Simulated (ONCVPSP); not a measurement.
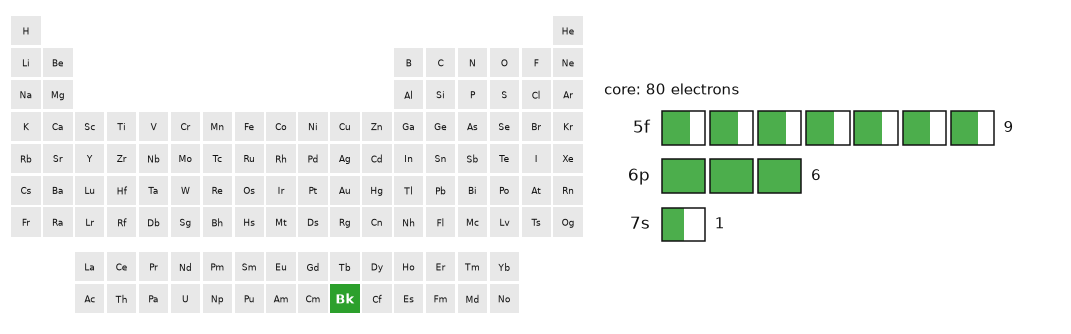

Fig. 1: Left, the place of berkelium in the periodic table; right, the valence shells of the reference configuration: a box for each of the 2l + 1 orbitals, shaded by the share of the shell that is filled, with the electron count at the right.

# Pseudopotential generation for Bk

- system: berkelium (Bk, Z = 97), core [Xe] 4f14 5d10 6s2, reference valence 5f9 6p6 7s1 (an ion of charge +1), valence charge 17.
- method: ONCV potential, PBE, fully relativistic, made with ONCVPSP 4.0.1

### The input
```
# ATOM AND REFERENCE CONFIGURATION
# atsym  z   nc   nv     iexc    psfile
  Bk 97.00   14    3        4      upf
#
#   n    l    f
    1    0    2.00
    2    0    2.00
    2    1    6.00
    3    0    2.00
    3    1    6.00
    3    2   10.00
    4    0    2.00
    4    1    6.00
    4    2   10.00
    4    3   14.00
    5    0    2.00
    5    1    6.00
    5    2   10.00
    6    0    2.00
    5    3    9.00
    6    1    6.00
    7    0    1.00
#
# PSEUDOPOTENTIAL AND OPTIMIZATION
# lmax
    3
#
#   l,   rc,      ep,       ncon, nbas, qcut
    0    3.10    0.00    4    7    2.20
    1    1.75    0.00    4    7    3.90
    2    3.05    0.11    4    8    3.80
    3    1.55    0.00    3    8   12.10
#
# LOCAL POTENTIAL
# lloc, lpopt,  rc(5),   dvloc0
    4    5    1.30    0.00
#
# VANDERBILT-KLEINMAN-BYLANDER PROJECTORs
# l, nproj, debl
    0    2    0.80
    1    2    1.50
    2    2    2.60
    3    1    3.00
#
# MODEL CORE CHARGE
# icmod, fcfact, rcfact
    2    0.15    1.05
#
# LOG DERIVATIVE ANALYSIS
# epsh1, epsh2, depsh
   -3.00    5.00    0.02
#
# OUTPUT GRID
# rlmax, drl
    6.00    0.01
#
# TEST CONFIGURATIONS
# ncnf
    4
# nvcnf
#   n    l    f
    3
    5    3    9.00
    6    1    6.00
    7    0    2.00
#
    3
    5    3    9.00
    6    1    6.00
    7    0    0.00
#
    3
    5    3    8.00
    6    1    6.00
    7    0    0.00
#
    4
    5    3    9.00
    6    1    6.00
    7    0    1.00
    7    1    1.00
#
```

Hardware: 1 CPU thread, shared host.

Launched with:
```bash
oncvpspr.x < Bk.dat > Bk.out
```

### The program's output (extracts)
```
ONCVPSP  (Optimized Norm-Conservinng Vanderbilt PSeudopotential)
relativistic version 4.0.1

#   n    l    f        energy (Ha)
    1    0    2.00    -4.8515126D+03
    2    0    2.00    -9.2483595D+02
    2    1    6.00    -7.0900253D+02    -8.9284357D+02
    3    0    2.00    -2.3749113D+02
    3    1    6.00    -1.8007591D+02    -2.2303148D+02
    3    2   10.00    -1.4941146D+02    -1.5783851D+02
    4    0    2.00    -6.2494491D+01
    4    1    6.00    -4.4397983D+01    -5.5894319D+01
    4    2   10.00    -3.2029131D+01    -3.4099286D+01
    4    3   14.00    -1.7901660D+01    -1.8464862D+01
    5    0    2.00    -1.4338068D+01
    5    1    6.00    -8.7900376D+00    -1.1679761D+01
    5    2   10.00    -4.5044869D+00    -4.9338185D+00
    6    0    2.00    -2.2306694D+00
    5    3    9.00    -3.4236286D-01    -3.9596536D-01
    6    1    6.00    -1.0104542D+00    -1.4561235D+00
    7    0    1.00    -3.4024643D-01

Reference configufation results
  iterations    28
  all-electron total energy (Ha)   -3.22288795D+04

Begin loop to  construct optimized pseudo wave functions
and semi-local pseudopoentials for all angular momenta

   Wellstate for l =  0  n =  8 kap= -1
     eigenvalue =   0.4598
     asymptotic potential =   0.9598
     half-point radius =  4.8400

Calculating optimized projector #   1

 for l=   0

    Fraction of norm inside rc  0.358812
    Optimizing pswf for qcut=   2.20 a_B^-1,  ecut=   2.41 Ha
    Residual kinetic energy error=  5.24D-04 Ha
 ERROR pspot:  first pseudo wave function has node,          program will stop
 ERROR pspot: try changing psp parameters for this l
```

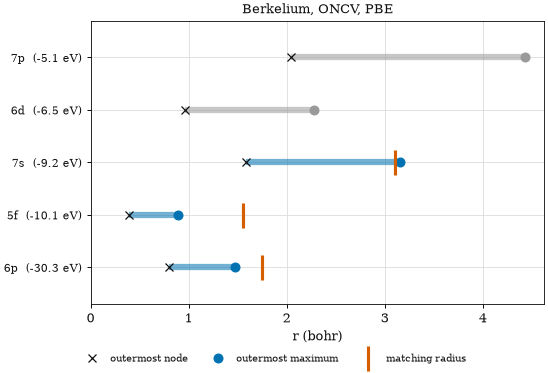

Fig. 2: Outer shells of the all-electron reference atom: each bar runs from the outermost node (or the nucleus) to the outermost maximum of u(r); the tick is the radius chosen for the pseudo-wave. Shells without a tick have no pseudo-wave of their own. Levels, nodes and maxima are from ld1.x, scalar-relativistic.

- Radii against the shells: 6p: 1.75 bohr, outside the maximum; 5f: 1.55 bohr, outside the maximum; 7s: 3.10 bohr, between node and maximum.

### Outcome

| quantity | value |
| --- | --- |
| outcome | ended with an error |

### What went wrong

The generator stopped with the message “ERROR pspot: first pseudo wave function has node, program will stop”. In words: the optimised pseudo-wave of the first projector has a node, so the radial equation cannot be inverted for a potential. It was at work on the s channel when it stopped.

Timing: the ONCVPSP run behind this lasted 0.39 s of wall time on one thread (processor not recorded).
